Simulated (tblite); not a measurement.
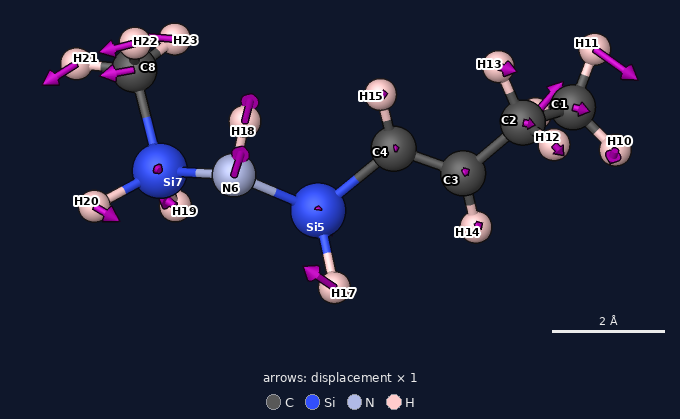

This is a relaxation of C5H15NSi2. The starting structure is drawn; purple arrows show the displacements, at their true length. The two geometries are superimposed by the best rigid fit.

The picture is a ball-and-stick view, seen face on.

These are results of GFN2-xTB geometry optimisation, gas phase in tblite 0.8.0, not measurements. 

Describe the change and its energy.

Answer. The largest move after the best rigid fit is that of an H atom, 1.06 Å. By element the largest moves are H 1.06 Å, N 0.96 Å, C 0.67 Å, Si 0.19 Å. Some distances before and after: N–Si 1.776 → 1.728 Å, C–H 1.129 → 1.092 Å, H–N 1.040 → 1.007 Å, C–Si 1.849 → 1.878 Å. Among the angles between lasting bonds that change: Si–N–Si 113.4° → 127.6°, Si–N–H 107.3° → 116.2°, C–C–C 116.8° → 125.6°. Groups turn about C–Si by about 30°, C–C by about 30°. Over 164 geometry steps the energy falls by 79.0 kJ/mol. The run took 2.8 s on 1 thread of Arm Neoverse N1, with other jobs on the host.
